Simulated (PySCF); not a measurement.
# C3H5BCl2O3 (SMILES COC(=O)OCB(Cl)Cl): what the fields show

```xyz
14

C     2.9632   -0.0367   -0.0813
O     1.6833   -0.5932    0.1985
C     0.6476    0.2060   -0.0389
O     0.7070    1.3266   -0.4575
O    -0.4784   -0.4480    0.2657
C    -1.6892    0.2922    0.0757
B    -2.9752   -0.6591    0.1214
Cl   -2.8228   -2.3420    0.2941
Cl   -4.5218    0.0663   -0.0111
H     3.6873   -0.7542    0.2950
H     3.0896    0.1051   -1.1564
H     3.0784    0.9270    0.4184
H    -1.6239    0.8334   -0.8790
H    -1.7459    1.0762    0.8437
```

Geometry: GFN2-xTB.

Level of theory: PySCF 2.14.0, PBE0/pcSseg-1, SCF density, gas phase, non-relativistic.

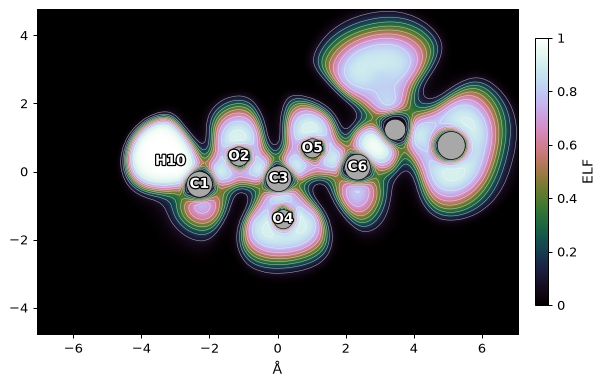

Figure 1. Electron localisation function on the plane of atoms O4, C3 and O5. Grey discs cover the atomic cores.

Read the bonding off the picture.

The plane passes through C, O and H nuclei. C–O (1.20 Å): the ELF peaks at about 0.85 between the atoms (a short, multiple covalent bond). C–H (1.09 Å): the ELF climbs to about 1 towards the hydrogen, as it does in any bond to H (an ordinary covalent bond to hydrogen). C–O (1.33 Å): the ELF peaks at about 0.90 between the atoms, as expected for a shared but strongly polarised pair. The ELF also peaks beside O4, Cl9, O2, O5 and Cl8, away from the bonds: lone-pair regions.

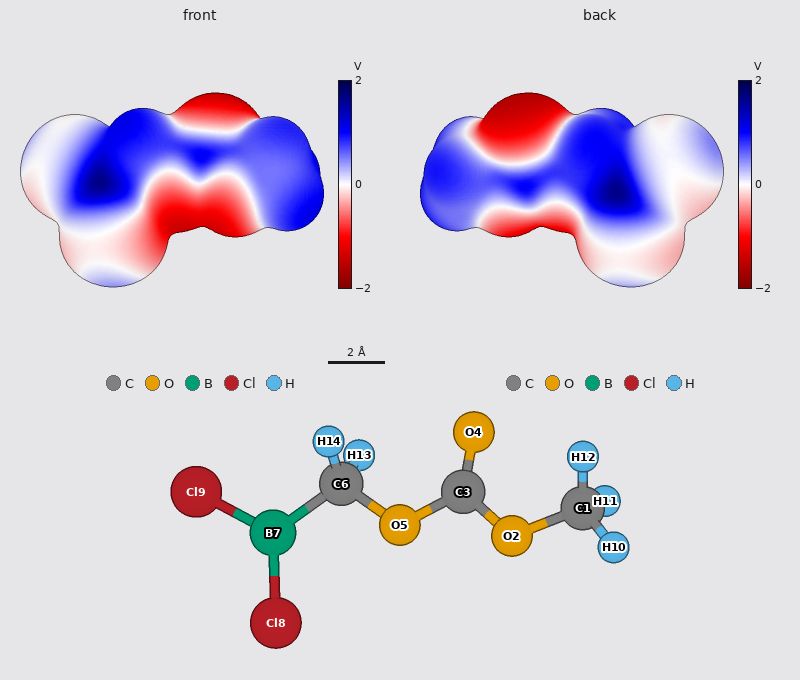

Figure 2. The molecular electrostatic potential painted on the density surface at 0.002 e/bohr³, seen from the front and from behind; the colour scale runs from red (negative) to blue (positive). The bare structure is drawn below in the same view.

Where is the surface potential most negative and most positive?

The most negative region (about −1.5 V) lies over O4, the most positive (about +1.6 V) over B7. Cl8 shows a σ-hole: about +0.4 V at the tip opposite its bond, against about −0.3 V on its flanks. Cl9 shows a σ-hole: about +0.5 V at the tip opposite its bond, against about 0.0 V on its flanks. O4 is a likely acceptor of a hydrogen bond.

What dipole moment does the calculation give?

Its dipole moment is 1.04 D.

The PBE0/pcSseg-1 NMR shielding run behind this (14 atoms in its input) took 1.9 min (wall time) on one thread of Intel Xeon at 2.5 GHz, with a peak memory of 0.77 GiB. The host was shared with other jobs.
